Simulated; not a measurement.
# Calculations on CH7NSi and related structures

**1. Relaxation**

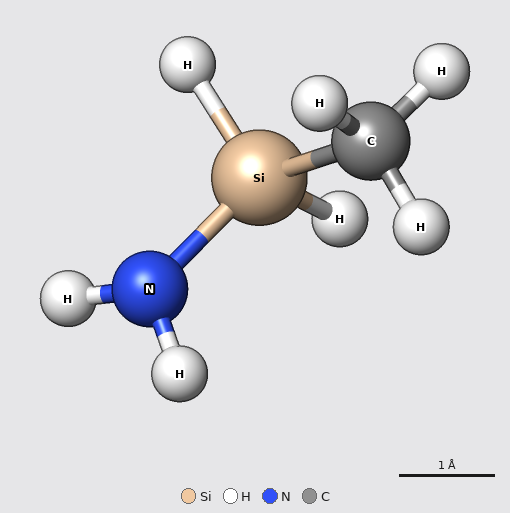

This is the input geometry for a relaxation of CH7NSi. Style: ball-and-stick. Shown from a free direction.

It is one of the separated products of a reaction.

The calculation used RKS PBE0-D4/def2-TZVP.

Input
```yaml
crystal:
  periodic: [false, false, false]
  atoms:
    - {symbol: Si, position_ang: [-0.710041, 0.410055, 0.138835]}
    - {symbol: H, position_ang: [-1.344514, -0.914041, -0.221661]}
    - {symbol: H, position_ang: [-1.839845, 1.356525, 0.330148]}
    - {symbol: N, position_ang: [0.174491, 0.374055, 1.608407]}
    - {symbol: C, position_ang: [0.397477, 0.875847, -1.280137]}
    - {symbol: H, position_ang: [0.985483, -0.219998, 1.687714]}
    - {symbol: H, position_ang: [-0.316195, 0.426594, 2.486422]}
    - {symbol: H, position_ang: [0.831875, 1.865441, -1.124163]}
    - {symbol: H, position_ang: [1.213713, 0.155421, -1.381176]}
    - {symbol: H, position_ang: [-0.159783, 0.883147, -2.220140]}
basis:
  gaussian: {orbitals: def2-TZVP}
hamiltonian: {xc: pbe0, dispersion: d4}
relax: {f_tol: 0.005, max_steps: 200}
```

Command:
```bash
dft run in.yaml --threads 4 --pin off --events-out ev --progress --plain --max-ram 9574MiB
```

**Where does the relaxation end?**

Over 5 geometry steps the energy falls by 0.008 eV. Largest force component: 0.49 eV/Å at the start, 0.0037 eV/Å at the end. The largest move after the best rigid fit is that of Si1, 0.026 Å. Largest moves by element: Si 0.026 Å, H 0.022 Å, N 0.008 Å, C 0.004 Å. Near-neighbour distances that change, for instance: Si1–H2 1.512 → 1.497 Å, Si1–N4 1.716 → 1.724 Å, Si1–C5 1.859 → 1.864 Å.

The structure at the end:

```xyz
10

Si   -0.7213    0.3874    0.1336
H    -1.3579   -0.9215   -0.2156
H    -1.8230    1.3699    0.3253
N     0.1772    0.3812    1.6052
C     0.3968    0.8732   -1.2769
H     0.9931   -0.2045    1.6897
H    -0.3194    0.4176    2.4810
H     0.8270    1.8631   -1.1109
H     1.2174    0.1590   -1.3880
H    -0.1571    0.8877   -2.2190
```

**2. Relaxation**

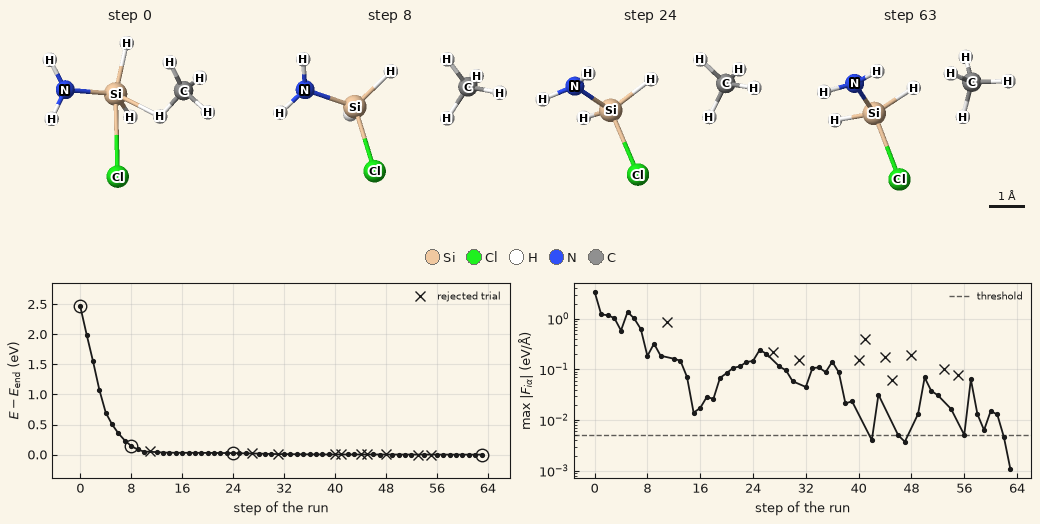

Frames of a relaxation of CH8ClNSi (started from a transition state, displaced along its imaginary mode), marked on the history of the run. The picture is a ball-and-stick view, seen face on.

Theory: RKS PBE0-D4/def2-TZVP. Settings: force threshold 0.005 eV/Å; at most 200 steps.

**What happens along the run?**

The largest move after the best rigid fit is that of an H atom, 2.21 Å. Largest moves by element: H 2.21 Å, Cl 1.17 Å, Si 1.09 Å, C 0.78 Å, N 0.37 Å. Among the contacts that change: C–Si 2.320 → 3.968 Å, H–Si 1.792 → 3.441 Å, Cl–Si 2.530 → 2.074 Å, C–H 1.020 → 1.090 Å. Among the angles between lasting bonds that change: Cl–Si–H 161.6° → 105.6°, Cl–Si–N 85.5° → 115.2°, H–Si–N 134.5° → 108.4°. After 53 accepted moves (63 points after the start) the energy has fallen by 2.462 eV. The largest force component goes from 3.4 to 0.0011 eV/Å. The line search rejected the trial steps at points 11, 27, 31, 40, 41, 44, 45, 48 and more of the run, counted from 0. The forces were under the threshold at step 42 (counted from 0), but the run went on from there. From step 0 to 8: an H atom moves most (1.25 Å), energy −2.319 eV. From step 8 to 24: an H atom moves most (0.92 Å), energy −0.119 eV. From step 24 to 63: an H atom moves most (1.02 Å), energy −0.025 eV.

| step | E − E(0), eV | largest force component, eV/Å | note |
| --- | --- | --- | --- |
| 0 | 0.0000 | 3.4282 |  |
| 1 | -0.4661 | 1.2215 |  |
| 2 | -0.9093 | 1.1712 |  |
| 3 | -1.3865 | 1.0308 |  |
| 4 | -1.7644 | 0.5854 |  |
| 5 | -1.9610 | 1.3619 |  |
| 6 | -2.1109 | 1.0136 |  |
| 7 | -2.2279 | 0.6279 |  |
| 8 | -2.3185 | 0.1842 |  |
| 9 | -2.3769 | 0.3227 |  |
| 10 | -2.4116 | 0.1865 |  |
| 13 | -2.4280 | 0.1486 |  |
| 16 | -2.4319 | 0.0174 |  |
| 18 | -2.4325 | 0.0263 |  |
| 21 | -2.4345 | 0.1077 |  |
| 24 | -2.4378 | 0.1474 |  |
| 27 | -2.4332 | 0.2214 | rejected |
| 30 | -2.4520 | 0.0585 |  |
| 32 | -2.4542 | 0.0451 |  |
| 35 | -2.4572 | 0.0882 |  |
| 38 | -2.4591 | 0.0213 |  |
| 41 | -2.4560 | 0.3906 | rejected |
| 43 | -2.4601 | 0.0319 |  |
| 46 | -2.4602 | 0.0050 |  |
| 49 | -2.4608 | 0.0132 |  |
| 52 | -2.4615 | 0.0309 |  |
| 55 | -2.4618 | 0.0772 | rejected |
| 57 | -2.4621 | 0.0638 |  |
| 60 | -2.4624 | 0.0150 |  |
| 63 | -2.4624 | 0.0011 |  |

**3. Reaction**

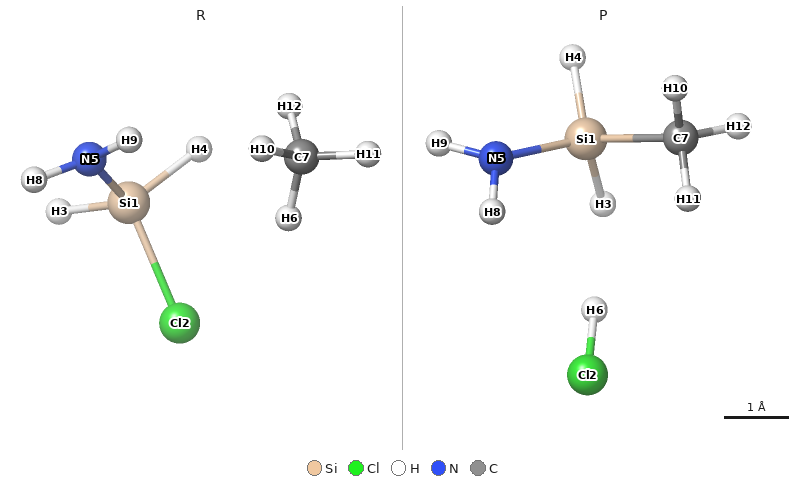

Reactant (R) and product (P) of one elementary step of CH$_{8}$ClNSi. Style: ball-and-stick. Shown face on.

Stationary points at PBE0-D4/def2-TZVP, single-point energies with CCSD(T)/CBS, BLYP-D4, r2SCAN-D4, PBE-QIDH (def2-TZVPP where no basis is named). The energies are electronic, without zero-point or thermal terms, and both ends are the minima reached downhill from the saddle, with any fragments still in contact. CCSD(T)/CBS stands for a frozen-core estimate: MP2 correlation extrapolated from def2-TZVPP and def2-QZVPP, CCSD(T) minus MP2 from the smaller set.

Question: What is the transition state like, and how high is the barrier?

Answer: Counted by bonded pieces, R holds CH₄ + SiH₄NCl and P holds CH₇NSi + HCl. From R over the saddle to P, bonds form: Si1–C7 (3.97 → 2.12 → 1.86 Å), Cl2–H6 (3.19 → 1.74 → 1.29 Å). Bonds break: Si1–Cl2 (2.07 → 2.68 → 3.74 Å), H6–C7 (1.09 → 1.26 → 3.40 Å). The saddle has one imaginary mode, 529i cm⁻¹. With CCSD(T)/CBS the barrier is 60.7 kcal/mol from R and 33.9 kcal/mol from P, and P lies 26.8 kcal/mol above R.

| level | barrier from R (kcal/mol) | barrier from P (kcal/mol) | P less R (kcal/mol) |
| --- | --- | --- | --- |
| CCSD(T)/CBS | 60.7 | 33.9 | 26.8 |
| BLYP-D4 | 57.2 | 31.2 | 25.9 |
| r2SCAN-D4 | 55.6 | 29.0 | 26.6 |
| PBE-QIDH | 59.3 | 32.6 | 26.7 |

Against CCSD(T)/CBS, PBE-QIDH comes closest on the barrier from R (−1.4 kcal/mol) and r2SCAN-D4 misses most (−5.1 kcal/mol).

The saddle point in the same view, with dashed sticks for the bonds that form or break:

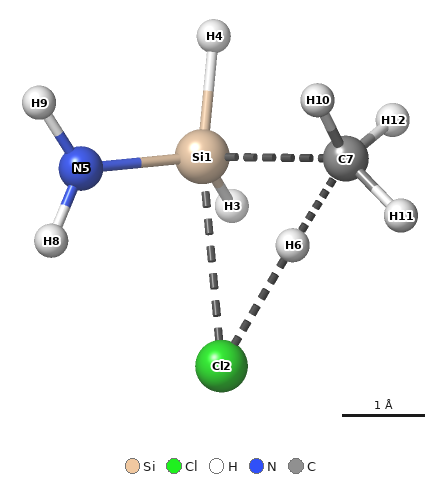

Limits of the set-up: the start holds two separate molecules, 2.6 Å apart at their closest, whose relative position is a soft coordinate.

Run times: 14 of the runs behind this (inputs of 10 to 12 atoms) took 1.6 s to 2.2 min of wall time each (median 4 s), on 4 threads of Arm Neoverse V2. Of these: BLYP-D4/def2-TZVPP (3 runs, 12 atoms), 1.6 to 1.7 s each; r2SCAN-D4/def2-TZVPP (3 runs, 12 atoms), 3 to 3.4 s each; PBE0-D4/def2-TZVP relaxation (10 atoms), 7 s; PBE0-D4/def2-TZVP vibrational analysis (3 runs, 12 atoms), 1.7 to 1.9 min each; PBE0-D4/def2-TZVP (12 atoms), 2.2 min. The times give a sense of scale, and aren't a controlled comparison. The hosts were shared, so the times are rough. The program was a development build.
